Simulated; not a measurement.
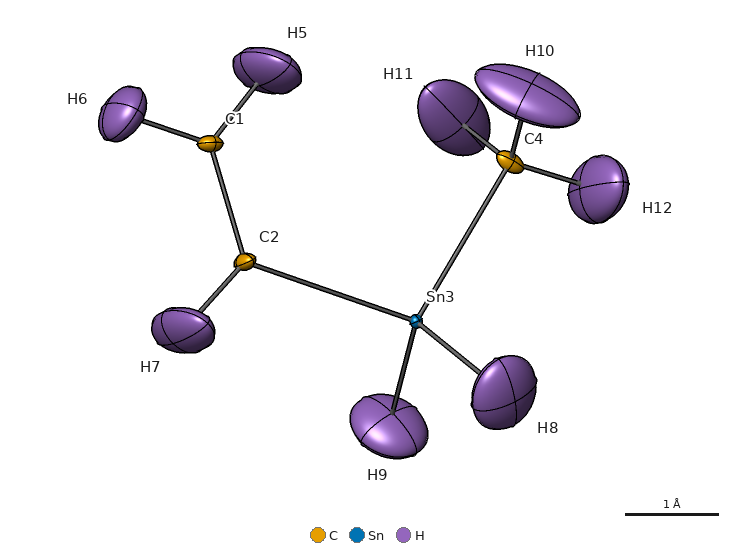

Displacement ellipsoids at the 50 % level, enlarged 1.5 times, from the internal vibrations of the free molecule (harmonic, no overall translation or rotation; no half-axis is drawn under 0.075 Å). Vibrations computed with RKS PBE0-D4/def2-TZVP, core potentials on Sn. Temperature: 0 K (zero-point motion alone).

List U_eq and the three principal root-mean-square amplitudes for each kind of atom.

```
    atom  U_eq (Å²)   rms amplitudes (Å)
      C1     0.0030  0.038, 0.057, 0.064
      C2     0.0034  0.039, 0.047, 0.080
     Sn3    0.00009  0.007, 0.008, 0.013
      C4     0.0030  0.039, 0.045, 0.074
      H5     0.0286  0.084, 0.152, 0.236
      H6     0.0175  0.089, 0.142, 0.156
      H7     0.0291  0.083, 0.127, 0.253
  H8, H9     0.0256  0.093, 0.173, 0.195
H10, H11     0.0327  0.084, 0.148, 0.263
     H12     0.0331  0.097, 0.156, 0.256
```

Run time: the PBE0-D4/def2-TZVP vibrational analysis behind this (12 atoms in its input) took 1.9 min (wall time) on 4 threads of Intel Xeon Platinum 8581C. The host was shared, so the time is rough. The program was a development build.
